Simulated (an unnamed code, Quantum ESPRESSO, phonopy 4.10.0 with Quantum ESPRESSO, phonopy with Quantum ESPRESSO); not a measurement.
## KAl3 (Pm-3m): converging finite-displacement phonons: force constants by phonopy, cutoff 52 Ry

phonopy 4.10.0 with Quantum ESPRESSO 7.5; DFT PBE, scalar-relativistic, plane waves, JTH PAW pseudopotentials.

The structure was built from a prototype and need not be the compound's stable phase.

Symmetry: Pm-3m, No. 221, cubic system. The conventional cell has a = 4.522 Å, b = 4.522 Å, c = 4.522 Å, α = 90.00°, β = 90.00°, γ = 90.00°. K has 12 Al at 3.20 Å nearest. Nearest to Al lie 4 K at 3.20 Å and 8 Al at 3.20 Å. Farther neighbours are not listed.

Worked out from the results:

| Item | Value |
| --- | --- |
| highest optical zone-centre mode (no LO-TO term) | 245.1 cm⁻¹ |
| lowest optical zone-centre mode | -55.95 cm⁻¹ |

No LO-TO term; unit eigenvectors of the mass-weighted matrix. Modes at Γ, with each element's share of the kinetic energy (negative means imaginary):

| mode | frequency (cm⁻¹) | symmetry | K % | Al % |
| --- | --- | --- | --- | --- |
| 1 | -56.0 | T1u | 8 | 92 |
| 2 | -56.0 | T1u | 8 | 92 |
| 3 | -56.0 | T1u | 8 | 92 |
| 4 | 0.0 | T1u | 33 | 67 |
| 5 | 0.0 | T1u | 33 | 67 |
| 6 | 0.0 | T1u | 33 | 67 |
| 7 | 157.2 | T2u | 0 | 100 |
| 8 | 157.2 | T2u | 0 | 100 |
| 9 | 157.2 | T2u | 0 | 100 |
| 10 | 245.1 | T1u | 59 | 41 |
| 11 | 245.1 | T1u | 59 | 41 |
| 12 | 245.1 | T1u | 59 | 41 |

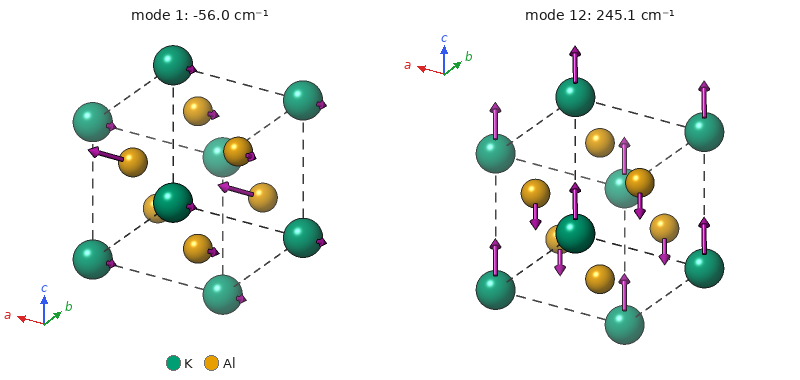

Displacement patterns of modes 1 and 12 at Γ; arrows are exaggerated. Some periodic images of atoms are drawn too.

The lowest optical mode at Γ is imaginary, 56i cm⁻¹.

**Question.** Which input gives these results?

The system, level and task follow from the heading and the kind of results. Meshes, cutoffs and thresholds can't be read from the results; these are the ones that the run used.

The input, phonons.py:

```python
import numpy as np
import phonopy

ph = phonopy.load('phonopy_disp.yaml', produce_fc=False, is_nac=False)
f = np.load('forces.npy')
ph.forces = f - f.mean(axis=1, keepdims=True)
ph.produce_force_constants()
ph.symmetrize_force_constants()
ph.run_qpoints([[0, 0, 0]])
print('THz', np.round(ph.qpoints.frequencies[0], 3))
ph.set_irreps([0, 0, 0], degeneracy_tolerance=0.05)
ph.show_irreps()
```

Run with:

```sh
$ python phonons.py
```

The run (Quantum ESPRESSO, forces on displaced supercells, PBE, KAl3, 4 atoms, k-mesh 10×10×10, supercell 1×1×1) took 2.6 min on 2 threads of Arm Neoverse V2, shared host.

[Host names and launcher messages were left out of these logs when they were recorded.]

[Logs are printed without paths, hosts, clocks, repeated set-up lines and the standing remarks that a program may print on its own settings, such as how far it seeks lower states.]

[Hosts, paths, dates, database ids (printed as entryN), source tags and the programs' standing remarks are cut or masked in the printed files.]
